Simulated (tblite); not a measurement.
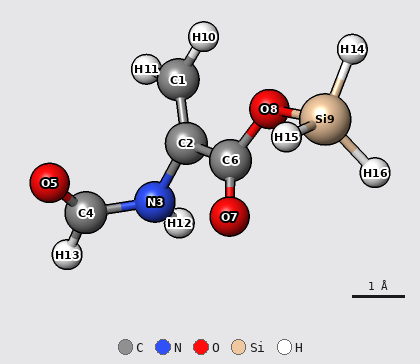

The input geometry (ball-and-stick view, seen at a tilt; atoms are numbered from 1 in the order of the input).

## Run report: C₄H₇NO₃Si, saddle-point search

The run: saddle-point search of C₄H₇NO₃Si, SMILES C=C(NC=O)C(=O)O[SiH3]. Method and program: GFN2-xTB saddle search (eigenvector following) and harmonic vibrations, gas phase (tblite 0.8.0).

**Input file**
```
{"job": {"xc": "GFN2-xTB", "basis": "xTB", "kind": "saddle"}, "charge": 0, "multiplicity": 1}
C     -0.623740     0.345787    -1.929992
C     -0.777796     0.318140    -0.613377
N     -2.056820     0.259363     0.007410
C     -2.843566     1.364614     0.027055
O     -2.479302     2.474796    -0.251038
C      0.366137     0.311510     0.348897
O      0.216724     0.478269     1.533634
O      1.544522     0.124704    -0.209602
Si     2.932466     0.005739     0.711032
H      0.359013     0.372441    -2.366120
H     -1.470974     0.339534    -2.594139
H     -2.485037    -0.649560     0.098409
H     -3.862165     1.133518     0.388829
H      3.861046    -0.200868    -0.391252
H      3.132704     1.268111     1.414286
H      2.803701    -1.121410     1.622517
```

The first line tells a small driver script what to run in tblite; the rest is the geometry in Å.

Command:
```bash
OMP_NUM_THREADS=1 python <driver script> task.json out
```

**What the program printed**
```
step      E/eV     max force
  0    -789.53711   0.5256
  1    -789.58043   0.3739
  2    -789.60052   0.4183
  3    -789.61367   0.4304
  4    -789.60969   0.7704
  5    -789.61881   0.4299
  6    -789.62758   0.2214
  7    -789.62947   0.1569
  8    -789.62843   0.2509
  9    -789.62783   0.2190
 10    -789.62720   0.3886
 11    -789.62938   0.1332
 12    -789.63004   0.1402
 13    -789.63071   0.1055
 14    -789.63088   0.0402
 15    -789.63093   0.0178
 16    -789.63093   0.0022
lowest wavenumbers (cm-1): -82.4 45.3 77.3 85.4 123.8 134.3
```

**Trajectory as extended XYZ (Å, eV, eV/Å), 12 frames, from step=0 to step=16**
```
16
Properties=species:S:1:pos:R:3:forces:R:3 step=0 energy=-789.53711
C    -0.6237    0.3458   -1.9300    0.0570  -0.0230  -0.0260
C    -0.7778    0.3181   -0.6134    0.1430  -0.4100   0.1540
N    -2.0568    0.2594    0.0074   -0.2190   0.1840  -0.4410
C    -2.8436    1.3646    0.0271    0.0780   0.0710   0.2220
O    -2.4793    2.4748   -0.2510   -0.0820  -0.0300  -0.0840
C     0.3661    0.3115    0.3489   -0.1960   0.3080   0.1640
O     0.2167    0.4783    1.5336    0.0840  -0.1760  -0.0860
O     1.5445    0.1247   -0.2096    0.0680  -0.1250  -0.0500
Si    2.9325    0.0057    0.7110    0.0210   0.2240  -0.0090
H     0.3590    0.3724   -2.3661   -0.0060   0.0630  -0.0090
H    -1.4710    0.3395   -2.5941   -0.0010   0.0480  -0.0280
H    -2.4850   -0.6496    0.0984    0.0760   0.0040   0.1640
H    -3.8622    1.1335    0.3888   -0.0150   0.0010   0.0210
H     3.8610   -0.2009   -0.3913   -0.0020  -0.0390   0.0030
H     3.1327    1.2681    1.4143    0.0070  -0.0520  -0.0010
H     2.8037   -1.1214    1.6225   -0.0140  -0.0480   0.0060
16
Properties=species:S:1:pos:R:3:forces:R:3 step=1 energy=-789.58043
C    -0.6123    0.3050   -1.9656    0.0330  -0.0080  -0.0140
C    -0.7823    0.2826   -0.6500    0.0640  -0.2050   0.0910
N    -2.0739    0.2577   -0.0574   -0.2890   0.0960  -0.2170
C    -2.8105    1.3906    0.0699    0.1270  -0.0330   0.1070
O    -2.4264    2.4989   -0.1897   -0.0600  -0.0750  -0.0590
C     0.3494    0.2890    0.3255   -0.0870   0.1550   0.1630
O     0.1848    0.3950    1.5164    0.0670  -0.1240  -0.1820
O     1.5422    0.1645   -0.2274   -0.0320  -0.0650   0.0330
Si    2.9137    0.0448    0.7191    0.0080   0.1110  -0.0070
H     0.3734    0.3299   -2.3945    0.0040   0.0330  -0.0010
H    -1.4552    0.3008   -2.6356    0.0100   0.0380  -0.0240
H    -2.4962   -0.6428    0.1267    0.1270   0.1420   0.0970
H    -3.8201    1.1764    0.4688    0.0360  -0.0050   0.0150
H     3.8650   -0.1609   -0.3643   -0.0080  -0.0130   0.0030
H     3.1020    1.2934    1.4469   -0.0060  -0.0280  -0.0050
H     2.7632   -1.1002    1.6077    0.0050  -0.0170   0.0000
16
Properties=species:S:1:pos:R:3:forces:R:3 step=2 energy=-789.60052
C    -0.6042    0.2713   -1.9973    0.0200   0.0000   0.0000
C    -0.7887    0.2567   -0.6831    0.0130  -0.1010   0.0580
N    -2.0871    0.2582   -0.1059   -0.3890   0.1370  -0.0700
C    -2.7763    1.4123    0.1082    0.1830  -0.1460   0.0320
O    -2.3741    2.5166   -0.1418   -0.0520  -0.1200  -0.0400
C     0.3323    0.2647    0.3041   -0.0400   0.0780   0.1340
O     0.1546    0.3382    1.4957    0.0470  -0.0880  -0.1720
O     1.5334    0.1715   -0.2380   -0.0430  -0.0330   0.0480
Si    2.8941    0.0730    0.7274    0.0050   0.0660  -0.0070
H     0.3863    0.2858   -2.4161    0.0000   0.0180   0.0070
H    -1.4400    0.2729   -2.6764    0.0140   0.0300  -0.0130
H    -2.5030   -0.6320    0.1418    0.1580   0.2140   0.0470
H    -3.7743    1.2157    0.5485    0.0990  -0.0190  -0.0190
H     3.8657   -0.1068   -0.3433   -0.0170  -0.0010   0.0090
H     3.0471    1.3146    1.4753   -0.0120  -0.0290  -0.0160
H     2.7511   -1.0882    1.5973    0.0130  -0.0040   0.0010
16
Properties=species:S:1:pos:R:3:forces:R:3 step=4 energy=-789.60969
C    -0.5889    0.2037   -2.0477    0.0030   0.0050   0.0520
C    -0.8057    0.2278   -0.7376   -0.0120  -0.0340  -0.0380
N    -2.1143    0.2618   -0.1833   -0.2070   0.7410  -0.0400
C    -2.7042    1.4411    0.1864    0.3080  -0.1770  -0.1000
O    -2.2582    2.5423   -0.0071   -0.0720  -0.3990  -0.0270
C     0.2932    0.2465    0.2744   -0.0150   0.0180  -0.1240
O     0.0885    0.2930    1.4589   -0.0470  -0.0440   0.1810
O     1.5051    0.1829   -0.2407    0.0540  -0.0100  -0.0500
Si    2.8554    0.1162    0.7386    0.0100   0.0180   0.0120
H     0.4135    0.1923   -2.4394   -0.0200   0.0070   0.0200
H    -1.4039    0.1991   -2.7519    0.0080   0.0180   0.0160
H    -2.5228   -0.6096    0.1024   -0.0500  -0.1090   0.1170
H    -3.6818    1.2651    0.6724    0.0420  -0.0340  -0.0130
H     3.8423   -0.0108   -0.3255   -0.0090   0.0040   0.0120
H     2.9549    1.3441    1.5162   -0.0080  -0.0220  -0.0150
H     2.7439   -1.0707    1.5804    0.0160   0.0170  -0.0030
16
Properties=species:S:1:pos:R:3:forces:R:3 step=5 energy=-789.61881
C    -0.5912    0.2331   -2.0260    0.0050   0.0090   0.0300
C    -0.7994    0.2392   -0.7146   -0.0010  -0.0150  -0.0050
N    -2.1056    0.2700   -0.1561   -0.3390  -0.2570   0.0620
C    -2.7401    1.4330    0.1394    0.0920  -0.0810   0.0220
O    -2.3247    2.5316   -0.1097   -0.0290  -0.0140  -0.0450
C     0.3061    0.2459    0.2896   -0.0020   0.0170   0.1000
O     0.1084    0.2787    1.4799    0.0410  -0.0550  -0.1550
O     1.5162    0.1917   -0.2377   -0.0760  -0.0110   0.0470
Si    2.8720    0.0999    0.7316    0.0220   0.0120   0.0270
H     0.4081    0.2296   -2.4252   -0.0170   0.0090   0.0160
H    -1.4124    0.2366   -2.7230    0.0110   0.0270   0.0090
H    -2.4957   -0.6098    0.1781    0.2120   0.3630  -0.0580
H    -3.7186    1.2492    0.6267    0.0860  -0.0050  -0.0310
H     3.8504   -0.0313   -0.3402   -0.0120   0.0050   0.0160
H     2.9948    1.3204    1.5192   -0.0150  -0.0350  -0.0240
H     2.7485   -1.0930    1.5646    0.0220   0.0320  -0.0120
16
Properties=species:S:1:pos:R:3:forces:R:3 step=7 energy=-789.62947
C    -0.5868    0.1855   -2.0577    0.0020   0.0090   0.0140
C    -0.8178    0.2134   -0.7512   -0.0080  -0.0050  -0.0040
N    -2.1327    0.2705   -0.2118   -0.1140   0.0960   0.0490
C    -2.6756    1.4552    0.1810    0.0760  -0.0600  -0.0440
O    -2.2171    2.5411   -0.0505   -0.0290  -0.0960  -0.0220
C     0.2701    0.2168    0.2728    0.0060  -0.0110   0.0450
O     0.0482    0.2027    1.4586    0.0210  -0.0300  -0.0760
O     1.4889    0.2108   -0.2332   -0.0340  -0.0110   0.0250
Si    2.8432    0.1370    0.7390    0.0140   0.0030   0.0090
H     0.4200    0.1608   -2.4364   -0.0140   0.0090   0.0070
H    -1.3943    0.1905   -2.7697    0.0020   0.0210   0.0060
H    -2.5024   -0.5853    0.1788    0.0460   0.0700   0.0140
H    -3.6368    1.3034    0.7087    0.0470  -0.0050  -0.0200
H     3.8287    0.0716   -0.3325   -0.0150   0.0060   0.0200
H     2.9199    1.3345    1.5652   -0.0130  -0.0190  -0.0180
H     2.7615   -1.0837    1.5355    0.0140   0.0220  -0.0060
16
Properties=species:S:1:pos:R:3:forces:R:3 step=8 energy=-789.62843
C    -0.5929    0.1536   -2.0790    0.0040   0.0070   0.0090
C    -0.8256    0.1982   -0.7738   -0.0170  -0.0030   0.0090
N    -2.1392    0.2772   -0.2318   -0.0560   0.2430   0.0280
C    -2.6290    1.4690    0.2131    0.1080  -0.0310  -0.0640
O    -2.1357    2.5461    0.0074   -0.0580  -0.1990  -0.0140
C     0.2586    0.1952    0.2537    0.0100  -0.0110   0.0450
O     0.0302    0.1572    1.4379    0.0210  -0.0210  -0.0620
O     1.4797    0.2120   -0.2440   -0.0120  -0.0070   0.0250
Si    2.8222    0.1626    0.7482    0.0100   0.0160   0.0000
H     0.4145    0.1101   -2.4547   -0.0150   0.0080   0.0080
H    -1.3981    0.1629   -2.7933   -0.0030   0.0160   0.0040
H    -2.5218   -0.5742    0.1501   -0.0080  -0.0050   0.0360
H    -3.5847    1.3355    0.7543    0.0340  -0.0060  -0.0210
H     3.8249    0.1354   -0.3093   -0.0200   0.0060   0.0230
H     2.8523    1.3527    1.5887   -0.0100  -0.0290  -0.0260
H     2.7614   -1.0689    1.5290    0.0130   0.0160  -0.0010
16
Properties=species:S:1:pos:R:3:forces:R:3 step=10 energy=-789.62720
C    -0.6103    0.0877   -2.1081    0.0100   0.0030   0.0200
C    -0.8381    0.1696   -0.8039   -0.0270  -0.0040   0.0030
N    -2.1449    0.3050   -0.2543    0.0020   0.0980   0.0150
C    -2.5368    1.4983    0.2697    0.1350   0.1190  -0.0600
O    -1.9677    2.5491    0.1158   -0.1320  -0.3650   0.0180
C     0.2452    0.1456    0.2248    0.0100   0.0020   0.0520
O     0.0129    0.0535    1.4056    0.0230  -0.0030  -0.0730
O     1.4672    0.2104   -0.2634   -0.0160  -0.0030   0.0270
Si    2.7858    0.2152    0.7642    0.0400   0.0070   0.0070
H     0.3941   -0.0029   -2.4845   -0.0300   0.0060   0.0170
H    -1.4161    0.1120   -2.8218    0.0020   0.0040   0.0070
H    -2.5979   -0.5449    0.0552    0.0240   0.1250  -0.0080
H    -3.4907    1.4023    0.8193   -0.0020   0.0160  -0.0070
H     3.8169    0.2848   -0.2667   -0.0520  -0.0010   0.0500
H     2.7111    1.3818    1.6365    0.0030  -0.0570  -0.0420
H     2.7861   -1.0430    1.5082    0.0100   0.0540  -0.0240
16
Properties=species:S:1:pos:R:3:forces:R:3 step=11 energy=-789.62938
C    -0.6040    0.1128   -2.0969    0.0040   0.0030   0.0040
C    -0.8350    0.1762   -0.7925   -0.0140   0.0000   0.0110
N    -2.1448    0.2956   -0.2483   -0.0210   0.0820   0.0130
C    -2.5668    1.4881    0.2500    0.0510   0.0110  -0.0300
O    -2.0174    2.5439    0.0815   -0.0400  -0.1270  -0.0030
C     0.2478    0.1540    0.2367    0.0060  -0.0060   0.0330
O     0.0162    0.0746    1.4181    0.0140  -0.0070  -0.0430
O     1.4695    0.2049   -0.2545   -0.0010  -0.0030   0.0210
Si    2.7993    0.1997    0.7577    0.0050   0.0120  -0.0030
H     0.4016    0.0374   -2.4719   -0.0120   0.0040   0.0060
H    -1.4088    0.1377   -2.8115   -0.0010   0.0070   0.0030
H    -2.5785   -0.5531    0.0846    0.0050   0.0300   0.0080
H    -3.5243    1.3840    0.7936    0.0160   0.0010  -0.0150
H     3.8176    0.2313   -0.2841   -0.0170   0.0040   0.0150
H     2.7588    1.3798    1.6107   -0.0030  -0.0230  -0.0190
H     2.7856   -1.0423    1.5235    0.0080   0.0120  -0.0030
16
Properties=species:S:1:pos:R:3:forces:R:3 step=13 energy=-789.63071
C    -0.6092    0.0794   -2.1008    0.0030   0.0000   0.0010
C    -0.8438    0.1569   -0.7980   -0.0080   0.0000   0.0050
N    -2.1526    0.3120   -0.2612   -0.0060   0.0210   0.0180
C    -2.5240    1.5051    0.2703    0.0340   0.0330  -0.0200
O    -1.9217    2.5372    0.1393   -0.0380  -0.0980   0.0090
C     0.2351    0.1161    0.2359    0.0010   0.0000   0.0240
O    -0.0002   -0.0009    1.4130    0.0100   0.0020  -0.0350
O     1.4571    0.1979   -0.2499   -0.0070  -0.0010   0.0110
Si    2.7878    0.2294    0.7590    0.0080   0.0020   0.0010
H     0.3956   -0.0232   -2.4712   -0.0090   0.0010   0.0040
H    -1.4105    0.1194   -2.8186    0.0010  -0.0010   0.0010
H    -2.6352   -0.5267    0.0273    0.0120   0.0370  -0.0080
H    -3.4924    1.4313    0.7987    0.0100   0.0040  -0.0060
H     3.8013    0.3220   -0.2837   -0.0150   0.0000   0.0140
H     2.6974    1.3925    1.6305    0.0010  -0.0150  -0.0110
H     2.8321   -1.0238    1.5060    0.0010   0.0150  -0.0070
16
Properties=species:S:1:pos:R:3:forces:R:3 step=14 energy=-789.63088
C    -0.6117    0.0789   -2.0993   -0.0010   0.0000  -0.0050
C    -0.8449    0.1516   -0.7962    0.0010   0.0000   0.0060
N    -2.1524    0.3132   -0.2589    0.0140   0.0090  -0.0110
C    -2.5201    1.5093    0.2645   -0.0160  -0.0030   0.0050
O    -1.9133    2.5364    0.1284    0.0170   0.0280   0.0010
C     0.2345    0.1025    0.2370   -0.0010   0.0000   0.0160
O    -0.0003   -0.0240    1.4132    0.0060   0.0030  -0.0250
O     1.4559    0.1918   -0.2484   -0.0020   0.0000   0.0070
Si    2.7871    0.2329    0.7595    0.0050  -0.0030   0.0000
H     0.3920   -0.0273   -2.4708   -0.0010   0.0000  -0.0010
H    -1.4134    0.1265   -2.8164    0.0040  -0.0010   0.0030
H    -2.6359   -0.5201    0.0375   -0.0180  -0.0350   0.0080
H    -3.4893    1.4431    0.7922    0.0020  -0.0010  -0.0030
H     3.7983    0.3429   -0.2832   -0.0100  -0.0010   0.0090
H     2.6836    1.3901    1.6368    0.0010  -0.0090  -0.0060
H     2.8468   -1.0231    1.5005    0.0000   0.0120  -0.0070
16
Properties=species:S:1:pos:R:3:forces:R:3 step=16 energy=-789.63093
C    -0.6119    0.0808   -2.0968    0.0000   0.0000   0.0010
C    -0.8452    0.1494   -0.7934    0.0000   0.0000  -0.0010
N    -2.1529    0.3115   -0.2565    0.0000   0.0000   0.0000
C    -2.5216    1.5112    0.2590    0.0010   0.0010   0.0000
O    -1.9135    2.5375    0.1193   -0.0010  -0.0020   0.0000
C     0.2342    0.0982    0.2395    0.0000   0.0000   0.0000
O    -0.0001   -0.0306    1.4152    0.0000   0.0000  -0.0010
O     1.4554    0.1896   -0.2462    0.0000   0.0000   0.0000
Si    2.7882    0.2326    0.7587    0.0010   0.0000   0.0010
H     0.3917   -0.0244   -2.4689    0.0000   0.0000   0.0000
H    -1.4135    0.1310   -2.8135    0.0000   0.0000   0.0000
H    -2.6351   -0.5216    0.0457    0.0000   0.0010   0.0000
H    -3.4921    1.4482    0.7844    0.0000   0.0000   0.0000
H     3.7960    0.3493   -0.2858   -0.0010   0.0000   0.0020
H     2.6830    1.3864    1.6396    0.0000  -0.0020  -0.0010
H     2.8543   -1.0245    1.4961    0.0000   0.0020  -0.0010
```

**Summary**

```csv
quantity,value
outcome,converged
total energy,−789.6309 eV
point group,C1
hardware,"1 CPU thread, shared host"
wall time,5.3 s
peak memory,0.2 GiB
```

Hardware: one thread of Intel Xeon Platinum 8581C. The machine was shared with other jobs.
